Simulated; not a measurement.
# honeycomb AlN bilayer: electron bands in an electric field

Honeycomb AlN bilayer, a = 3.192 Å in the plane. Calculated with the PBE functional (a plane-wave cutoff of 420 eV and 18 × 18 × 1 k-points). The field stands at right angles to the layer. Each panel has its zero at its own valence-band top.

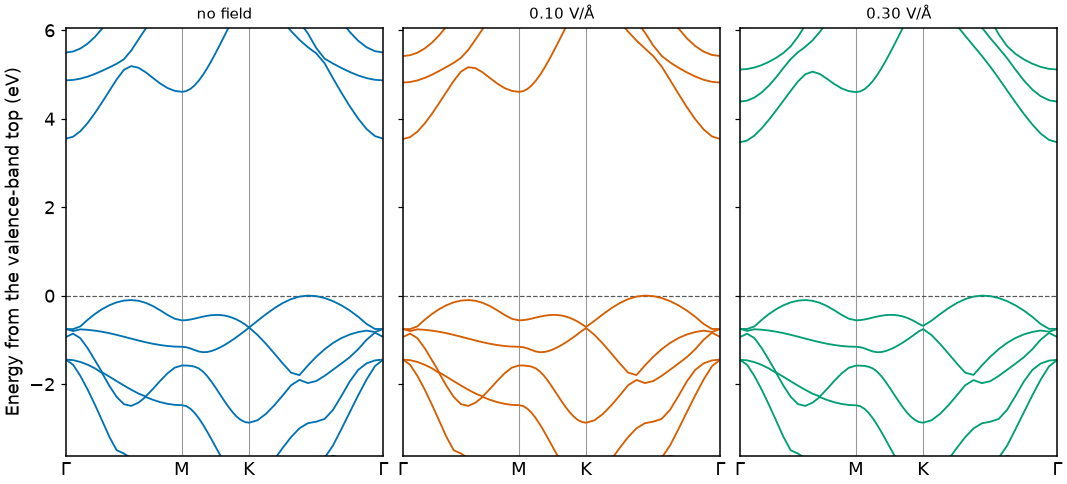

| field | gap on the path (eV) | smallest vertical gap (eV) | valence top | conduction bottom |
| --- | --- | --- | --- | --- |
| no field | 3.55 | 4.30 | between K and Γ (about 44 % of the way from K) | Γ |
| 0.10 V/Å | 3.54 | 4.29 | between K and Γ (about 44 % of the way from K) | Γ |
| 0.30 V/Å | 3.47 | 4.22 | between K and Γ (about 44 % of the way from K) | Γ |

The gap on this path is largest with no field, 3.55 eV, and smallest with 0.30 V/Å, 3.47 eV. Gaps from PBE tend to fall short of measured ones, often by a third or more.

Wall times of the underlying runs (PBE-D3(BJ), AlN, 4 atoms, k-mesh 18×18×1, cutoff 420 eV), all on 2 threads of Arm Neoverse N1, shared host:

| run | runs | wall time |
| --- | --- | --- |
| SCF, bands and DOS | 1 | 13 s |
| SCF and bands | 2 | 15 to 16 s each |
